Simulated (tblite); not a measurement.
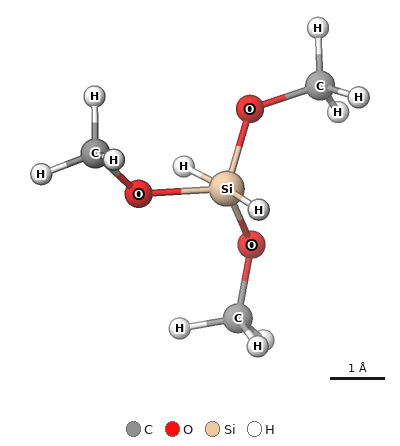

**Figure 1.** The structure as given in the input (ball-and-stick view, seen at a tilt). Bond lengths as drawn: C–H 1.07 to 1.12 Å, C–O 1.41 to 1.43 Å, H–Si 1.50 Å and O–Si 1.61 to 1.66 Å.

**Run report: C3H11O3Si (charge −1), geometry relaxation**

- system: C3H11O3Si, charge −1
- method: GFN2-xTB geometry optimisation, gas phase (tblite 0.8.0)

## Input file
```
{"job": {"kind": "relax", "xc": "GFN2-xTB", "basis": "xTB"}, "charge": -1, "multiplicity": 1}
C      2.383600    -1.216500     0.602400
O      0.954700    -1.139900     0.625200
Si     0.037500    -0.072400    -0.154200
O     -1.541800    -0.216300     0.330800
C     -2.343000    -1.378200     0.217800
O      0.528000     1.450500     0.216100
C     -0.053700     2.665100    -0.187700
H      2.756100    -1.326100    -0.418600
H      2.830100    -0.308400     1.036600
H      2.685300    -2.081000     1.204100
H      0.096900    -0.296900    -1.635300
H     -2.365100    -1.743800    -0.837700
H     -1.999100    -2.192000     0.871700
H     -3.362400    -1.120400     0.487100
H      0.543500     3.508000     0.213600
H     -0.101700     2.752900    -1.256200
H     -1.077400     2.762100     0.224000
H     -0.243000     0.051800     1.312500
```

The first line tells a small driver script what to run in tblite; the rest is the geometry in Å.

Hardware: 1 CPU thread, shared host.

Launch command:
```bash
OMP_NUM_THREADS=1 python <driver script> task.json out
```

## Log
```
step      E/eV     max force
  0    -710.44355    6.841
  1    -711.91211    3.673
  2    -712.81198    2.321
  3    -713.45432    1.530
  4    -713.66152    0.925
  5    -713.78628    0.821
  6    -713.88545    0.661
  7    -713.93409    0.491
  8    -713.96266    0.347
  9    -713.98167    0.348
 10    -713.99809    0.315
 11    -714.01329    0.322
 12    -714.02233    0.215
 13    -714.02787    0.169
 14    -714.03341    0.204
 15    -714.04129    0.227
 16    -714.05295    0.285
 17    -714.06483    0.277
 18    -714.07382    0.193
 19    -714.08012    0.189
 20    -714.08700    0.202
 21    -714.09454    0.205
 22    -714.09948    0.125
 23    -714.10181    0.090
 24    -714.10330    0.094
 25    -714.10475    0.081
 26    -714.10578    0.064
 27    -714.10626    0.037
 28    -714.10646    0.033
 29    -714.10661    0.027
 30    -714.10677    0.038
 31    -714.10700    0.058
 32    -714.10740    0.071
 33    -714.10816    0.095
 34    -714.10952    0.144
 35    -714.11175    0.186
 36    -714.11536    0.204
 37    -714.12098    0.178
 38    -714.12773    0.166
 39    -714.13180    0.129
 40    -714.13131    0.229
 41    -714.13435    0.111
 42    -714.13526    0.091
 43    -714.13757    0.087
 44    -714.14000    0.155
 45    -714.14290    0.222
 46    -714.14677    0.225
 47    -714.15195    0.161
 48    -714.15555    0.203
 49    -714.15310    0.351
 50    -714.16214    0.136
 51    -714.16377    0.080
 52    -714.16601    0.124
 53    -714.16718    0.117
 54    -714.16877    0.091
 55    -714.16975    0.050
 56    -714.17025    0.053
 57    -714.17070    0.058
 58    -714.17121    0.061
 59    -714.17199    0.063
 60    -714.17256    0.065
 61    -714.17359    0.101
 62    -714.17533    0.128
 63    -714.17877    0.166
 64    -714.18330    0.204
 65    -714.18596    0.168
 66    -714.17189    0.705
 67    -714.19005    0.091
 68    -714.19111    0.088
 69    -714.19474    0.133
 70    -714.19606    0.103
 71    -714.19745    0.093
 72    -714.19896    0.071
 73    -714.20038    0.081
 74    -714.20176    0.061
 75    -714.20275    0.096
 76    -714.20333    0.055
 77    -714.20397    0.061
 78    -714.20512    0.087
 79    -714.20622    0.112
 80    -714.20784    0.109
 81    -714.20939    0.124
 82    -714.21103    0.121
 83    -714.21310    0.119
 84    -714.21596    0.113
 85    -714.21852    0.112
 86    -714.22031    0.103
 87    -714.22187    0.109
 88    -714.22389    0.105
 89    -714.22650    0.115
 90    -714.23008    0.114
 91    -714.23344    0.111
 92    -714.23545    0.113
 93    -714.23752    0.117
 94    -714.24013    0.143
 95    -714.24327    0.116
 96    -714.24654    0.144
 97    -714.24968    0.146
 98    -714.25331    0.140
 99    -714.24539    0.376
100    -714.25734    0.105
101    -714.25860    0.099
102    -714.26181    0.123
103    -714.26286    0.098
104    -714.26576    0.124
105    -714.26857    0.140
106    -714.27478    0.225
107    -714.28122    0.231
108    -714.28707    0.239
109    -714.29114    0.174
110    -714.29507    0.165
111    -714.29659    0.177
112    -714.29869    0.142
113    -714.30117    0.096
114    -714.30262    0.077
115    -714.30439    0.100
116    -714.30584    0.094
117    -714.30712    0.103
118    -714.30868    0.116
119    -714.31050    0.097
120    -714.31315    0.103
121    -714.31557    0.127
122    -714.31809    0.123
123    -714.31962    0.104
124    -714.32050    0.076
125    -714.32105    0.084
126    -714.32184    0.080
127    -714.32283    0.064
128    -714.32405    0.051
129    -714.32464    0.069
130    -714.32553    0.073
131    -714.32604    0.048
132    -714.32642    0.049
133    -714.32665    0.033
134    -714.32689    0.036
135    -714.32712    0.042
136    -714.32749    0.046
137    -714.32802    0.052
138    -714.32890    0.066
139    -714.33029    0.099
140    -714.33246    0.131
141    -714.33548    0.177
142    -714.33975    0.186
143    -714.34434    0.202
144    -714.34463    0.315
145    -714.34948    0.280
146    -714.35204    0.164
147    -714.35529    0.085
148    -714.35772    0.126
149    -714.35932    0.084
150    -714.36074    0.058
151    -714.36139    0.048
152    -714.36222    0.069
153    -714.36288    0.052
154    -714.36328    0.056
155    -714.36346    0.042
156    -714.36370    0.029
157    -714.36381    0.032
158    -714.36389    0.031
159    -714.36397    0.023
160    -714.36405    0.023
161    -714.36411    0.022
162    -714.36415    0.016
163    -714.36418    0.013
164    -714.36422    0.012
165    -714.36426    0.017
166    -714.36431    0.024
167    -714.36439    0.026
168    -714.36450    0.027
169    -714.36468    0.037
170    -714.36495    0.048
171    -714.36537    0.060
172    -714.36578    0.071
173    -714.36577    0.156
174    -714.36686    0.068
175    -714.36728    0.062
176    -714.36791    0.053
177    -714.36866    0.062
178    -714.36907    0.057
179    -714.36980    0.052
180    -714.37038    0.054
181    -714.37064    0.079
182    -714.37113    0.044
183    -714.37157    0.037
184    -714.37181    0.028
185    -714.37196    0.031
186    -714.37204    0.019
187    -714.37210    0.022
188    -714.37217    0.020
189    -714.37224    0.020
190    -714.37232    0.019
191    -714.37241    0.023
192    -714.37250    0.018
193    -714.37256    0.027
194    -714.37264    0.015
195    -714.37272    0.015
196    -714.37281    0.021
197    -714.37288    0.024
198    -714.37295    0.024
199    -714.37302    0.027
200    -714.37309    0.019
201    -714.37319    0.020
202    -714.37328    0.020
203    -714.37339    0.024
204    -714.37347    0.028
205    -714.37357    0.035
206    -714.37367    0.038
207    -714.37386    0.033
208    -714.37423    0.042
209    -714.37488    0.061
210    -714.37573    0.076
211    -714.37653    0.070
212    -714.37268    0.215
213    -714.37768    0.099
214    -714.37770    0.051
215    -714.37842    0.039
216    -714.37861    0.079
217    -714.37895    0.039
218    -714.37924    0.026
219    -714.37950    0.025
220    -714.37963    0.026
221    -714.37974    0.035
222    -714.37985    0.029
223    -714.37991    0.023
224    -714.38000    0.021
225    -714.38013    0.024
226    -714.38030    0.023
227    -714.38045    0.035
228    -714.38060    0.051
229    -714.38090    0.045
230    -714.38137    0.047
231    -714.38208    0.068
232    -714.38218    0.082
233    -714.38303    0.113
234    -714.38362    0.037
235    -714.38416    0.028
236    -714.38415    0.145
237    -714.38487    0.034
238    -714.38513    0.028
239    -714.38468    0.181
240    -714.38577    0.018
241    -714.38600    0.017
242    -714.38590    0.121
243    -714.38639    0.016
244    -714.38653    0.015
245    -714.38665    0.080
246    -714.38691    0.018
247    -714.38701    0.013
248    -714.38715    0.030
249    -714.38722    0.017
250    -714.38728    0.018
251    -714.38739    0.013
252    -714.38742    0.012
253    -714.38744    0.011
254    -714.38746    0.008
```

## Trajectory as extended XYZ (Å, eV, eV/Å), 6 of the 255 frames kept, from step=0 to step=254
```
18
Properties=species:S:1:pos:R:3:forces:R:3 step=0 energy=-710.44355
C     2.3836   -1.2165    0.6024   -1.1580  -0.3530  -0.2840
O     0.9547   -1.1399    0.6252    4.9110  -3.0830  -0.9210
Si    0.0375   -0.0724   -0.1542   -1.3450   1.1250   3.6800
O    -1.5418   -0.2163    0.3308   -5.3220  -2.7770  -3.2800
C    -2.3430   -1.3782    0.2178    0.0620   0.9990  -1.3850
O     0.5280    1.4505    0.2161    0.8890   3.5170  -2.2030
C    -0.0537    2.6651   -0.1877    0.5490  -0.5540   0.8410
H     2.7561   -1.3261   -0.4186    0.1130  -0.0400  -0.1160
H     2.8301   -0.3084    1.0366   -0.3240  -0.0550  -0.0950
H     2.6853   -2.0810    1.2041    0.0070   0.0510  -0.0950
H     0.0969   -0.2969   -1.6353    0.0710   0.0400   0.1110
H    -2.3651   -1.7438   -0.8377    0.0640  -0.0880   0.4130
H    -1.9991   -2.1920    0.8717    0.2970   0.2300  -0.0670
H    -3.3624   -1.1204    0.4871   -0.3180   0.0370   0.1640
H     0.5435    3.5080    0.2136   -0.0900  -0.2920  -0.1160
H    -0.1017    2.7529   -1.2562   -0.0880   0.0650  -0.7750
H    -1.0774    2.7621    0.2240    0.2050  -0.2240  -0.1150
H    -0.2430    0.0518    1.3125    1.4780   1.4030   4.2420
18
Properties=species:S:1:pos:R:3:forces:R:3 step=51 energy=-714.16377
C     2.2576   -1.2383    0.4493   -0.0100   0.0060   0.0040
O     0.9150   -1.3675    0.6834   -0.0050  -0.0620  -0.0330
Si   -0.0434    0.0360    0.4985    0.0080   0.0140   0.0150
O    -1.7411   -0.0995    0.4247    0.0070   0.0040   0.0450
C    -2.2626   -1.3179    0.0757    0.0610   0.0090  -0.0120
O     0.6454    1.5908    0.4176   -0.0380   0.0120   0.0110
C    -0.0310    2.5487   -0.2916    0.0020   0.0120   0.0120
H     2.4648   -0.9135   -0.5815   -0.0150  -0.0140  -0.0020
H     2.7089   -0.4899    1.1162   -0.0100   0.0150   0.0070
H     2.7472   -2.2059    0.6231    0.0110   0.0030  -0.0280
H     0.0607   -0.0892   -1.0793   -0.0250  -0.0630   0.0090
H    -1.7295   -1.7426   -0.7833   -0.0140  -0.0640  -0.0390
H    -2.1721   -2.0347    0.9052    0.0050  -0.0190  -0.0190
H    -3.3262   -1.2142   -0.1845    0.0390   0.0590   0.0370
H     0.6030    3.4411   -0.3784   -0.0450   0.0210  -0.0180
H    -0.3066    2.2043   -1.3010    0.0590  -0.0100   0.0530
H    -0.9669    2.8163    0.2216    0.0210   0.0410  -0.0360
H    -0.0949    0.1743    2.0363   -0.0530   0.0350  -0.0050
18
Properties=species:S:1:pos:R:3:forces:R:3 step=102 energy=-714.26181
C     2.1937   -1.0650    0.3578    0.0280   0.0200   0.0030
O     0.9306   -1.2744    0.8389    0.0630   0.0270  -0.0160
Si   -0.1829    0.0120    0.7561   -0.0190   0.0650   0.0030
O    -1.7512   -0.5792    0.9608   -0.0380  -0.0400  -0.0580
C    -2.3298   -1.4584    0.0796    0.0360  -0.0260  -0.0350
O     0.3906    1.6263    0.6620   -0.0460   0.0300  -0.0240
C     0.2167    2.5015   -0.3820    0.0150  -0.0290   0.0670
H     2.1886   -0.7954   -0.7117    0.0020   0.0150   0.0420
H     2.6993   -0.2488    0.8969   -0.0240   0.0080  -0.0290
H     2.7861   -1.9822    0.4796    0.0080  -0.0050  -0.0050
H    -0.2636   -0.0721   -0.8177   -0.0050   0.0220  -0.0170
H    -1.9103   -1.3478   -0.9331   -0.0800  -0.0270   0.0530
H    -2.1517   -2.5009    0.3978   -0.0410   0.1150  -0.0180
H    -3.4168   -1.2858    0.0293    0.0620  -0.0170   0.0380
H     0.9394    3.3225   -0.2845    0.0340   0.0190  -0.0220
H     0.3565    2.0351   -1.3702   -0.0280  -0.0760   0.0610
H    -0.7973    2.9369   -0.3587    0.0380  -0.0280  -0.0430
H    -0.1696    0.2743    2.2513   -0.0060  -0.0730  -0.0010
18
Properties=species:S:1:pos:R:3:forces:R:3 step=152 energy=-714.36222
C     2.1582   -0.6761    0.2830   -0.0180   0.0170   0.0030
O     0.8766   -1.1538    0.3811   -0.0400   0.0510   0.0250
Si   -0.3687   -0.0440    0.6957    0.0160  -0.0130   0.0500
O    -1.7679   -0.9218    1.0819    0.0100   0.0020  -0.0160
C    -2.5266   -1.6090    0.1747   -0.0190  -0.0240  -0.0060
O     0.3133    1.5416    0.7390    0.0060  -0.0210   0.0240
C     0.6239    2.2850   -0.3720   -0.0210  -0.0210  -0.0130
H     2.4449   -0.5379   -0.7733    0.0350   0.0120   0.0090
H     2.2632    0.2900    0.7884    0.0020  -0.0180  -0.0250
H     2.8649   -1.3878    0.7349   -0.0290  -0.0120  -0.0060
H    -0.8122    0.1361   -0.7775   -0.0020  -0.0130  -0.0130
H    -2.4096   -1.2009   -0.8398   -0.0050  -0.0190  -0.0220
H    -2.2379   -2.6720    0.1455    0.0000   0.0360  -0.0090
H    -3.5913   -1.5495    0.4490    0.0190  -0.0030   0.0190
H     1.4269    2.9940   -0.1240   -0.0150   0.0160   0.0090
H     0.9699    1.6602   -1.2072   -0.0150   0.0110  -0.0090
H    -0.2493    2.8605   -0.7240    0.0460   0.0000  -0.0120
H    -0.2497    0.0838    2.1966    0.0290   0.0000  -0.0110
18
Properties=species:S:1:pos:R:3:forces:R:3 step=203 energy=-714.37339
C     2.1030   -0.7495    0.2976    0.0000   0.0050  -0.0080
O     0.7785   -1.0197    0.0612   -0.0070  -0.0070  -0.0080
Si   -0.4026    0.0352    0.6495    0.0140  -0.0040   0.0010
O    -1.7293   -0.9409    1.0991   -0.0130   0.0010   0.0110
C    -2.4853   -1.6365    0.1955    0.0010  -0.0060  -0.0010
O     0.3643    1.5880    0.7296   -0.0030   0.0070   0.0000
C     0.6678    2.3256   -0.3868    0.0000   0.0160  -0.0020
H     2.6848   -0.8926   -0.6263    0.0090  -0.0040  -0.0050
H     2.2444    0.2784    0.6450   -0.0060   0.0020   0.0000
H     2.5117   -1.4255    1.0643    0.0080  -0.0040   0.0010
H    -1.0245    0.3524   -0.7204   -0.0010  -0.0040  -0.0030
H    -2.7089   -1.0322   -0.6969    0.0030   0.0050  -0.0130
H    -1.9609   -2.5422   -0.1444    0.0020  -0.0030   0.0020
H    -3.4352   -1.9386    0.6589   -0.0010   0.0110   0.0060
H     1.2892    3.1845   -0.0959    0.0020   0.0020   0.0070
H     1.2238    1.7366   -1.1319   -0.0070   0.0020   0.0130
H    -0.2382    2.7109   -0.8812    0.0020  -0.0230  -0.0080
H    -0.1542    0.0645    2.1351   -0.0030   0.0020   0.0060
18
Properties=species:S:1:pos:R:3:forces:R:3 step=254 energy=-714.38746
C     2.1323   -0.8020    0.2190    0.0040   0.0000   0.0020
O     0.8011   -1.1096    0.0961   -0.0010   0.0050   0.0000
Si   -0.3543   -0.0131    0.6630    0.0000   0.0030  -0.0040
O    -1.7183   -0.9242    1.1149   -0.0010   0.0040   0.0000
C    -2.5274   -1.5733    0.2235    0.0010  -0.0010   0.0010
O     0.3890    1.5441    0.7367    0.0010  -0.0040   0.0000
C     0.6412    2.3516   -0.3408   -0.0010  -0.0010   0.0010
H     2.6405   -0.9204   -0.7512   -0.0010   0.0010  -0.0030
H     2.2739    0.2264    0.5629   -0.0020  -0.0010   0.0060
H     2.6234   -1.4723    0.9415    0.0030  -0.0030   0.0010
H    -0.9578    0.3048   -0.7270   -0.0010   0.0010  -0.0010
H    -2.6046   -1.0258   -0.7281   -0.0020   0.0050  -0.0030
H    -2.1362   -2.5763   -0.0045    0.0000  -0.0080  -0.0020
H    -3.5370   -1.6821    0.6456   -0.0020  -0.0010   0.0030
H     0.4960    3.4066   -0.0629    0.0020   0.0080   0.0010
H     1.6796    2.2342   -0.6957   -0.0010  -0.0040   0.0010
H    -0.0233    2.1215   -1.1873   -0.0030  -0.0020  -0.0050
H    -0.0894    0.0084    2.1462    0.0040  -0.0020   0.0010
```

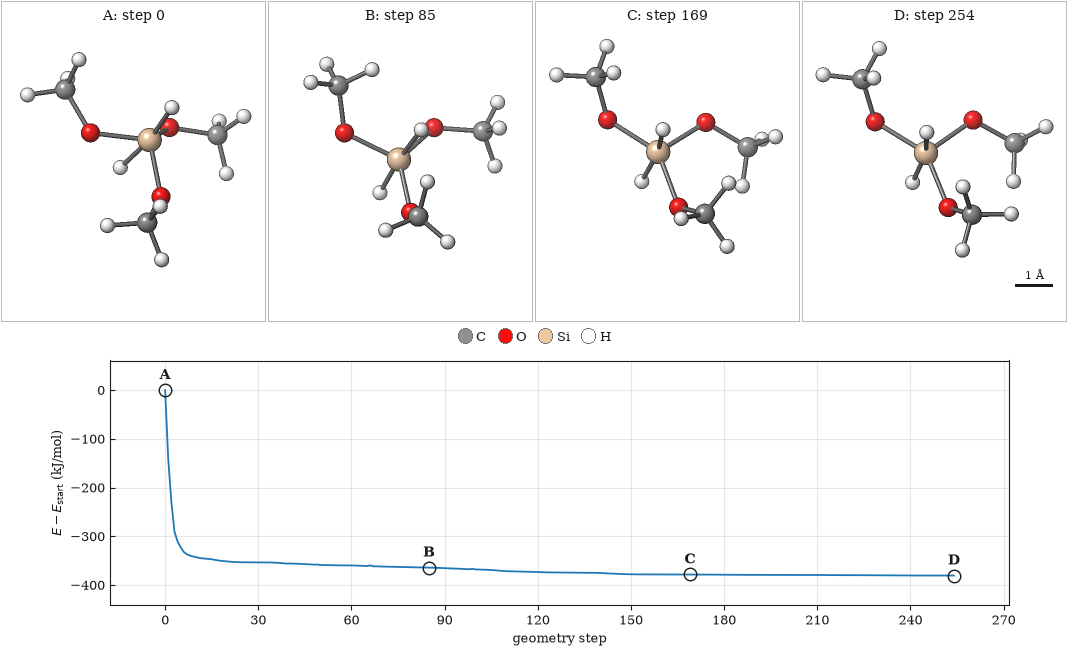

**Figure 2.** Frames of the relaxation (ball-and-stick view, seen at a tilt) above the curves, on which the letters mark them (steps are counted from 0).

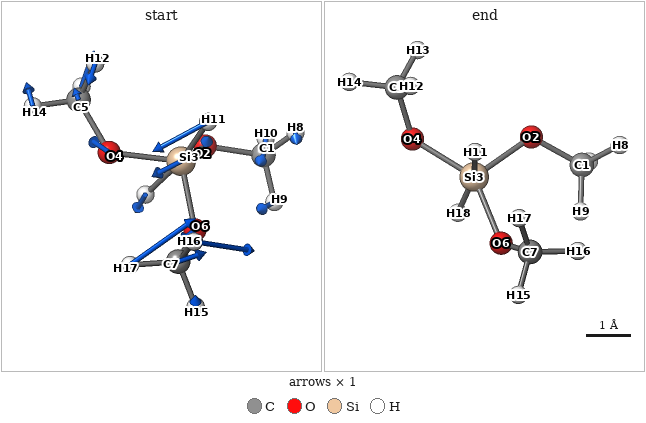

**Figure 3.** Before (left) and after (right) the relaxation, at one scale (ball-and-stick view, seen at a tilt). The blue arrows give the displacements, at true length. After 254 geometry steps the energy has fallen by 380.5 kJ/mol. The largest force component goes from 5.3 to 0.008 eV/Å. H17 moves most after the best rigid fit: 1.91 Å. By element the largest moves are H 1.91 Å, O 1.06 Å, Si 0.90 Å, C 0.73 Å. Among the contacts that change: Si3–O6 1.642 → 1.727 Å, O2–Si3 1.609 → 1.691 Å, C1–O2 1.431 → 1.372 Å, Si3–H11 1.499 → 1.548 Å. Among the angles that change: O4–Si3–O6 107.4° → 144.7°, O2–Si3–H18 71.8° → 102.7°, O4–Si3–H18 62.8° → 83.5°. (Atoms are counted from 1 in the order of the input.)

## Results in brief

```csv
quantity,value
outcome,converged
total energy,−714.3875 eV
wall time,2.8 s
peak memory,0.3 GiB
```

Hardware used: one thread of Arm Neoverse V2. The machine was shared with other jobs.
